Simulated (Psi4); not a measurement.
Frequency calculation of NiF$_{2}$

System: NiF$_{2}$, multiplicity 3, SMILES [F][Ni][F].
Method: HF/6-31G**, UHF (Psi4 1.11).

The geometry was optimised with hf/6-31G**.

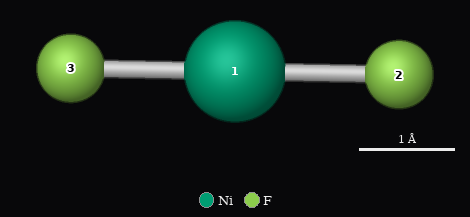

**Figure 1.** The structure (ball-and-stick view, seen at a tilt; atoms are numbered from 1 in the order of the input). Sticks mark near contacts.

**Results in brief**

```csv
quantity,value
outcome,converged
total energy,−1705.568156 hartree
basis functions,69
⟨S²⟩,2.005
dipole moment,0.00 D
hardware,"1 thread of Intel Xeon (Granite Rapids), 64 GiB of memory available, shared host"
wall time,19 s
peak memory,0.35 GiB
```

**Input file (run_ase.py)**
```python
import numpy as np
from ase.calculators.psi4 import Psi4
from ase import Atoms
from ase.vibrations import Vibrations

mol = Atoms(['Ni', 'F', 'F'], positions=[
    [-0.000224, -0.000132, -0.000128],
    [-0.017420, -0.021608, 1.730187],
    [0.017612, 0.021723, -1.730421],
])
calc = Psi4(atoms=mol, method='hf', basis='6-31G**', memory='1600MB', num_threads=1, charge=0, multiplicity=3, label='psi4-calc', reference='uhf')
mol.calc = calc

vib = Vibrations(mol, delta=0.02)
vib.run()
vib.summary()
```

Command:
```bash
python run_ase.py
```

**Output**
```
gradient() will perform analytic gradient computation.

   => Loading Basis Set <=

    Name: 6-31G**
    Role: ORBITAL
    Keyword: BASIS

         ---------------------------------------------------------
                                   SCF
                              UHF Reference
                        1 Threads,   1525 MiB Core
         ---------------------------------------------------------

  ==> Geometry <==

    Molecular point group: c1
    Full point group: C1

    Geometry (in Angstrom), charge = 0, multiplicity = 3:

       Center              X                  Y                   Z               Mass
    ------------   -----------------  -----------------  -----------------  -----------------
         NI          -0.000126745603    -0.000075057162    -0.003965156969    57.935342410000
         F           -0.017322745603    -0.021551057162     1.726349843031    18.998403162730
         F            0.017709254397     0.021779942838    -1.714258156969    18.998403162730

  Running in c1 symmetry.

  Rotational constants: A = 2646925.89362  B =      0.14987  C =      0.14987 [cm^-1]
  Rotational constants: A = 79352841979.30261  B =   4493.00546  C =   4493.00521 [MHz]
  Nuclear repulsion =  167.475176403362497

  Charge       = 0
  Multiplicity = 3
  Electrons    = 46
  Nalpha       = 24
  Nbeta        = 22

  ==> Algorithm <==

  SCF Algorithm Type is DF.
  DIIS enabled.
  MOM disabled.
  Fractional occupation disabled.
  Guess Type is SAD.
  Energy threshold   = 1.00e-08
  Density threshold  = 1.00e-08
  Integral threshold = 1.00e-12

  ==> Primary Basis <==

  Basis Set: 6-31G**
    Blend: 6-31G**
    Number of shells: 24
    Number of basis functions: 69
    Number of Cartesian functions: 69
    Spherical Harmonics?: false
    Max angular momentum: 3

   => Loading Basis Set <=

    Name: (6-31G** AUX)
    Role: JKFIT
    Keyword: DF_BASIS_SCF

  ==> Integral Setup <==

  DFHelper Memory: AOs need 0.024 GiB; user supplied 1.118 GiB.
  SCF_SUBTYPE=INCORE selected. In-core MEM_DF algorithm will be used.
  Using in-core AOs.

  ==> MemDFJK: Density-Fitted J/K Matrices <==

    J tasked:                   Yes
    K tasked:                   Yes
    wK tasked:                   No
    Memory [MiB]:              1144
    Algorithm:                 Core
    Schwarz Cutoff:           1E-12
    Mask sparsity (%):       1.4703
    Fitting Condition:        1E-10

   => Auxiliary Basis Set <=

  Basis Set: (6-31G** AUX)
    Blend: CC-PVDZ-JKFIT + DEF2-UNIVERSAL-JKFIT
    Number of shells: 106
    Number of basis functions: 539
    Number of Cartesian functions: 539
    Spherical Harmonics?: false
    Max angular momentum: 6

  Minimum eigenvalue in the overlap matrix is 1.3186134928E-03.
  Reciprocal condition number of the overlap matrix is 2.8838181381E-04.
    Using symmetric orthogonalization.

  ==> Pre-Iterations <==

  SCF Guess: Superposition of Atomic Densities via on-the-fly atomic UHF (no occupation information).

   -------------------------
    Irrep   Nso     Nmo
   -------------------------
     A         69      69
   -------------------------
    Total      69      69
   -------------------------

  ==> Iterations <==

                           Total Energy        Delta E     RMS |[F,P]|

   @DF-UHF iter SAD: -1702.15893682464275   -1.70216e+03   0.00000e+00
   @DF-UHF iter   1: -1701.61869312468366    5.40244e-01   5.40416e-02 ADIIS/DIIS
   @DF-UHF iter   2: -1677.27084969335056    2.43478e+01   9.76820e-02 ADIIS/DIIS
   @DF-UHF iter   3: -1704.72067762041684   -2.74498e+01   2.89916e-02 ADIIS/DIIS
   @DF-UHF iter   4: -1705.51190247173463   -7.91225e-01   4.19676e-03 ADIIS/DIIS
   @DF-UHF iter   5: -1705.55550099735888   -4.35985e-02   1.55706e-03 ADIIS/DIIS
   @DF-UHF iter   6: -1705.56426939783887   -8.76840e-03   7.92570e-04 ADIIS/DIIS
   @DF-UHF iter   7: -1705.56748169353182   -3.21230e-03   2.53528e-04 ADIIS/DIIS
   @DF-UHF iter   8: -1705.56788586395237   -4.04170e-04   1.18000e-04 ADIIS/DIIS
   @DF-UHF iter   9: -1705.56792987278845   -4.40088e-05   2.73968e-05 DIIS
   @DF-UHF iter  10: -1705.56793359930020   -3.72651e-06   1.06674e-05 DIIS
   @DF-UHF iter  11: -1705.56793404146129   -4.42161e-07   4.94185e-06 DIIS
   @DF-UHF iter  12: -1705.56793420437748   -1.62916e-07   1.73610e-06 DIIS
   @DF-UHF iter  13: -1705.56793422898681   -2.46093e-08   6.96253e-07 DIIS
   @DF-UHF iter  14: -1705.56793423330237   -4.31555e-09   2.50282e-07 DIIS
   @DF-UHF iter  15: -1705.56793423400177   -6.99401e-10   9.11752e-08 DIIS
   @DF-UHF iter  16: -1705.56793423406862   -6.68479e-11   2.25896e-08 DIIS
   @DF-UHF iter  17: -1705.56793423407294   -4.32010e-12   1.10730e-08 DIIS
   @DF-UHF iter  18: -1705.56793423407498   -2.04636e-12   8.62502e-09 DIIS
  Energy and wave function converged.

  ==> Post-Iterations <==

   @Spin Contamination Metric:   5.276811445E-03
   @S^2 Expected:                2.000000000E+00
   @S^2 Observed:                2.005276811E+00
   @S   Expected:                1.000000000E+00
   @S   Observed:                1.000000000E+00

    Orbital Energies [Eh]
    ---------------------

    Alpha Occupied:

       1A   -305.640247     2A    -37.998152     3A    -33.048303
       4A    -33.012591     5A    -33.012591     6A    -26.224695
       7A    -26.220562     8A     -5.019662     9A     -3.490001
      10A     -3.406681    11A     -3.406681    12A     -1.501760
      13A     -1.487581    14A     -0.820174    15A     -0.820174
      16A     -0.786787    17A     -0.726344    18A     -0.726344
      19A     -0.591345    20A     -0.588434    21A     -0.588434
      22A     -0.559082    23A     -0.559082    24A     -0.555467

    Alpha Virtual:

      25A      0.056361    26A      0.079149    27A      0.079150
      28A      0.151300    29A      0.293861    30A      0.293862
      31A      0.301771    32A      0.523666    33A      1.204327
      34A      1.375940    35A      1.409752    36A      1.476371
      37A      1.476371    38A      1.543897    39A      1.543897
      40A      1.563690    41A      1.627453    42A      1.627453
      43A      1.808586    44A      1.854982    45A      1.854982
      46A      2.003061    47A      2.003061    48A      2.013314
      49A      2.013315    50A      2.120619    51A      2.120619
      52A      2.167417    53A      2.176026    54A      2.230981
      55A      2.230981    56A      2.534065    57A      2.534065
      58A      2.589367    59A      2.589367    60A      2.600701
      61A      2.681831    62A      2.681832    63A      3.118125
      64A      3.118126    65A      3.798860    66A      3.888732
      67A      4.107308    68A      4.731217    69A     33.367280

    Beta Occupied:

       1A   -305.638770     2A    -37.920890     3A    -32.951435
       4A    -32.951435     5A    -32.944988     6A    -26.221863
       7A    -26.217979     8A     -4.819785     9A     -3.212646
      10A     -3.212646    11A     -3.156398    12A     -1.494214
      13A     -1.479879    14A     -0.734889    15A     -0.635124
      16A     -0.635124    17A     -0.588311    18A     -0.577442
      19A     -0.577442    20A     -0.571779    21A     -0.571779
      22A     -0.528107

    Beta Virtual:

      23A      0.061665    24A      0.079788    25A      0.079788
      26A      0.151421    27A      0.260546    28A      0.260546
      29A      0.298790    30A      0.298790    31A      0.313060
      32A      0.531113    33A      1.233007    34A      1.377815
      35A      1.450909    36A      1.523576    37A      1.523576
      38A      1.565222    39A      1.573863    40A      1.573863
      41A      1.635652    42A      1.635652    43A      1.809212
      44A      1.949902    45A      1.949902    46A      2.015411
      47A      2.015411    48A      2.042818    49A      2.042818
      50A      2.130647    51A      2.130647    52A      2.175436
      53A      2.184438    54A      2.242314    55A      2.242314
      56A      2.542037    57A      2.542037    58A      2.638269
      59A      2.657809    60A      2.657809    61A      2.782590
      62A      2.782590    63A      3.163138    64A      3.163138
      65A      3.821414    66A      3.913794    67A      4.109802
      68A      4.733089    69A     33.403908

    Final Occupation by Irrep:
              A
    DOCC [    22 ]
    SOCC [     2 ]
    NA   [    24 ]
    NB   [    22 ]

  @DF-UHF Final Energy: -1705.56793423407498

   => Energetics <=

    Nuclear Repulsion Energy =            167.4751764033624966
    One-Electron Energy =               -2707.6521221706370852
    Two-Electron Energy =                 834.6090115331994639
    Total Energy =                      -1705.5679342340749827

  UHF NO Occupations:
  HONO-2 :   22  A 1.9985901
  HONO-1 :   23  A 1.0000000
  HONO-0 :   24  A 1.0000000
  LUNO+0 :   25  A 0.0014099
  LUNO+1 :   26  A 0.0001765
  LUNO+2 :   27  A 0.0001765
  LUNO+3 :   28  A 0.0001489

Computation Completed

Properties will be evaluated at   0.000000,   0.000000,   0.000000 [a0]

Properties computed using the SCF density matrix

 Multipole Moments:

 ------------------------------------------------------------------------------------
     Multipole            Electronic (a.u.)      Nuclear  (a.u.)        Total (a.u.)
 ------------------------------------------------------------------------------------

 L = 1.  Multiply by 2.5417464519 to convert [e a0] to [Debye]
 Dipole X            :         -0.0004931           -0.0001328           -0.0006260
 Dipole Y            :         -0.0002113           -0.0000787           -0.0002900
 Dipole Z            :         -0.0316304           -0.0041559           -0.0357863
 Magnitude           :                                                    0.0357929

 ------------------------------------------------------------------------------------

	total time  =          0 seconds =       0.00 minutes

         ------------------------------------------------------------
                                   SCF GRAD
         ------------------------------------------------------------

  ==> Geometry <==

    Molecular point group: c1
    Full point group: C1

    Geometry (in Angstrom), charge = 0, multiplicity = 3:

       Center              X                  Y                   Z               Mass
    ------------   -----------------  -----------------  -----------------  -----------------
         NI          -0.000126745603    -0.000075057162    -0.003965156969    57.935342410000
         F           -0.017322745603    -0.021551057162     1.726349843031    18.998403162730
         F            0.017709254397     0.021779942838    -1.714258156969    18.998403162730

  Nuclear repulsion =  167.475176403362497

  ==> Basis Set <==

  Basis Set: 6-31G**
    Blend: 6-31G**
    Number of shells: 24
    Number of basis functions: 69
    Number of Cartesian functions: 69
    Spherical Harmonics?: false
    Max angular momentum: 3

  ==> DFJKGrad: Density-Fitted SCF Gradients <==

    Gradient:                    1
    J tasked:                  Yes
    K tasked:                  Yes
    wK tasked:                  No
    Integrals threads:           1
    Memory [MiB]:             1144
    Schwarz Cutoff:          1E-12
    Fitting Condition:       1E-10

   => Auxiliary Basis Set <=

  Basis Set: (6-31G** AUX)
    Blend: CC-PVDZ-JKFIT + DEF2-UNIVERSAL-JKFIT
    Number of shells: 106
    Number of basis functions: 539
    Number of Cartesian functions: 539
    Spherical Harmonics?: false
    Max angular momentum: 6

  -Total Gradient:
     Atom            X                  Y                   Z
    ------   -----------------  -----------------  -----------------
       1        0.000119207518     0.000149872908    -0.012194859458
       2        0.000001840132     0.000000271240     0.000221638743
       3       -0.000121047650    -0.000150144148     0.011973220711

	total time  =          0 seconds =       0.00 minutes
```

**Standard output**
```
---------------------
  #    meV     cm^-1
---------------------
  0    0.0i      0.1i
  1    0.0i      0.0i
  2    0.0i      0.0i
  3    0.8       6.8
  4    0.8       6.8
  5   13.0     104.8
  6   13.0     104.8
  7   79.7     642.6
  8  103.8     837.2
---------------------
Zero-point energy: 0.106 eV
```
